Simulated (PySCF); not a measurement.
## AlH3BrCl: single-point calculation

System: AlH3BrCl.
Method: RKS B3LYP-D4/6-31G, density fitting (PySCF 2.14.0).

The geometry is the reactant side of a reaction. The reaction was set up to form Al1–Br6 and Cl2–H5 and to break Al1–Cl2 and H5–Br6 (atoms counted from 1 in the order of the input); sticks are drawn by distance alone. The geometry comes from this level: PBE0-D4/def2-TZVP.

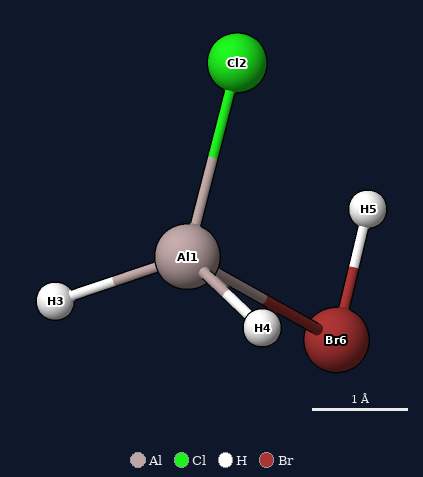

**Figure 1.** The input geometry (ball-and-stick view, seen at a tilt; atoms are numbered from 1 in the order of the input). Sticks mark near contacts. Bond lengths as drawn: Al–Br 2.79 Å, Al–Cl 2.13 Å, Al–H 1.58 Å and Br–H 1.43 Å.

## Input file
```python
import json, numpy as np
from pyscf import gto, scf, dft, mp, cc
EV, BOHR = 27.211386245988, 0.529177210903
mol = gto.M(atom="""
Al -0.685123 -0.303949 -0.506987
Cl 0.796302 0.642822 -1.713425
H -0.641439 -1.880174 -0.451840
H -1.949406 0.565356 -0.138991
H 1.715048 0.789505 0.995782
Br 0.746735 0.161647 1.836114
""", basis="6-31g", charge=0, spin=0, max_memory=7225, verbose=0)
def mean_field(mol, dm=None):
    mf = dft.RKS(mol, xc="b3lypg").density_fit()
    mf.conv_tol = 1e-9; mf.grids.level = 4
    mf.kernel(dm0=dm)
    if not mf.converged: mf = mf.newton().run(mf.mo_coeff, mf.mo_occ)
    assert mf.converged
    return mf
def d4(mol):
    from pyscf.dispersion.dftd4 import DFTD4Dispersion
    real = gto.M(atom=[(mol.atom_pure_symbol(i), mol.atom_coord(i)) for i in range(6)], unit='B', charge=mol.charge, spin=None, basis='def2-svp', verbose=0)
    r = DFTD4Dispersion(real, xc="b3lyp", atm=True).get_dispersion(grad=True); return r["energy"], r["gradient"]
def energy_and_gradient(mol, dm=None):
    mf = mean_field(mol, dm); e, g = d4(mol)
    return mf, (mf.e_tot + e) * EV, (mf.nuc_grad_method().kernel()[:6] + g) * EV / BOHR
out = {}
mf = mean_field(mol); e = d4(mol)[0]
out.update(energy=(mf.e_tot + e) * EV, converged=True, dispersion=e * EV)
out['s2'] = mf.spin_square()[0]; out['nelec'] = mol.nelec
print(f"Total energy {out['energy']:.6f} eV, <S^2> {out['s2']:.4f}")
json.dump(out, open("out.json", "w"), default=float)
```

Launched with:
```bash
OMP_NUM_THREADS=4 python run.py
```

## Log
```
Total energy -89202.121326 eV, <S^2> 0.0000
```

## Key numbers

| quantity | value |
| --- | --- |
| outcome | converged |
| total energy | −89202.1213 eV |
| dispersion energy | −0.2192 eV |
| hardware | 4 threads of INTEL XEON PLATINUM @ 2.10GHz, 23 GiB of memory available, shared host |
| wall time | 2.3 s (CPU time 6.2 s) |
| peak memory | 0.34 GiB |

Hardware used: 4 threads of Intel Xeon Platinum 8581C. The machine was shared with other jobs.
